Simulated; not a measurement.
# Work function of Ir(511)

A slab of Ir(511) between vacuum on both sides (PBE, 22 × 10 k-points in the plane). The curve is the electrostatic potential energy of an electron, averaged over planes parallel to the surface; zero is the Fermi level.

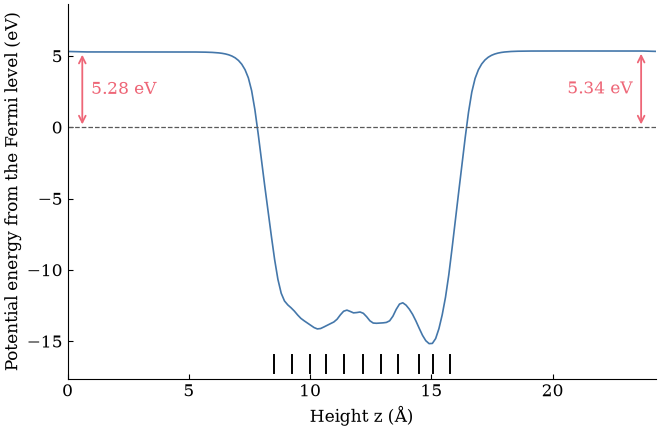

Away from the slab the potential is flat, and its height above the Fermi level is the work function: 5.34 eV on the upper face and 5.28 eV on the lower one. The difference of 0.06 eV is the step that the slab's dipole makes between its two sides. The ticks at the foot mark the 11 atomic layers, 7.3 Å from the first to the last. Near the lower face the layers keep the bulk's spacing, near the upper one they are relaxed. Near the atoms the curve depends on how their cores are smoothed; only its flat parts count here.

Unless a measurement is named, the values are calculated.

Measured cost: 7 min on 4 threads of Arm Neoverse V1, shared host (SCF and DOS, PBE, Ir, 11 atoms, k-mesh 22×10×1, cutoff 420 eV).
